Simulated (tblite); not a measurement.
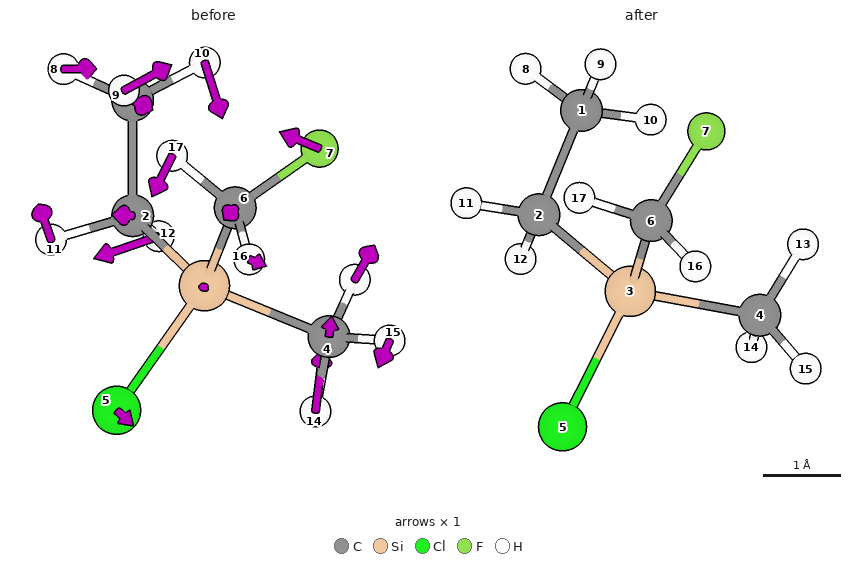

The structure of C4H10ClFSi before (left) and after (right) a relaxation, at one scale. The purple arrows give the displacements, at their true length.

The picture is a ball-and-stick view, seen from a free direction.

Method: tblite 0.8.0, GFN2-xTB geometry optimisation, gas phase. 

### What changed between the two?

The largest moves after the best rigid fit, 1.03 Å, are those of H10 and H14. By element the largest moves are H 1.03 Å, F 0.67 Å, C 0.50 Å, Cl 0.33 Å, Si 0.11 Å. Among the contacts that change: Si3–C6 1.853 → 1.931 Å, C2–Si3 1.841 → 1.909 Å, Si3–Cl5 2.094 → 2.041 Å, C4–H13 1.129 → 1.086 Å. Among the angles between lasting bonds that change: C2–C1–H9 105.4° → 110.8°, H8–C1–H10 113.6° → 108.2°, H14–C4–H15 112.8° → 107.5°. Among other motions, groups turn about C2–Si3 by about 45°, Si3–C4 by about 40°. The energy falls by 51.1 kJ/mol in 174 geometry steps. Cost: 1.3 s on 1 thread of Arm Neoverse V1, on a shared host.
